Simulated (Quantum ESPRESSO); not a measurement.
# How the atoms of TiO₂ vibrate

TiO₂, trigonal, space group P3̄m1 (No. 164). The arrows show how the atoms move in one of the vibrations at the zone centre; half a period later all arrows turn round. Modes computed with PBE in Quantum ESPRESSO, at the computed lattice constants.

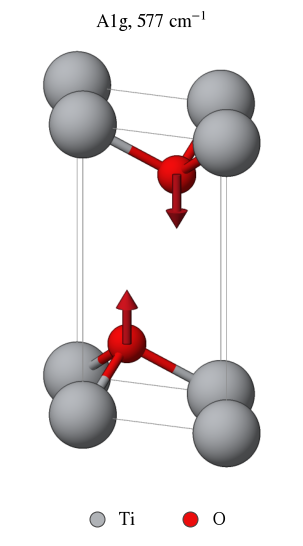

The A1g mode at 577 cm⁻¹: only O atoms move. It absorbs no infrared light.

The structure was drawn up for calculations; no measured crystal of this kind stands behind it.

Measured cost of this study's runs, whether or not they are used above (PBE, TiO2, 3 atoms, k-mesh 9×9×6, cutoff 45 Ry), on shared hosts:

| program | run | hardware | wall time |
| --- | --- | --- | --- |
| Quantum ESPRESSO's pw.x | SCF | 4 MPI ranks of Intel Xeon Platinum 8488C (Sapphire Rapids) | 11 s |
| Quantum ESPRESSO's ph.x | phonons by linear response | 4 MPI ranks of Intel Xeon Platinum 8488C (Sapphire Rapids) | 2.1 min |
| Quantum ESPRESSO's dynmat.x | zone-centre modes, IR and Raman | 1 thread of Intel Xeon Platinum 8488C (Sapphire Rapids) | 0.61 s |

Each time is that of one step. Some steps read the files of earlier runs, which need not all be listed here.

[This study's Quantum ESPRESSO runs used version 7.5.]
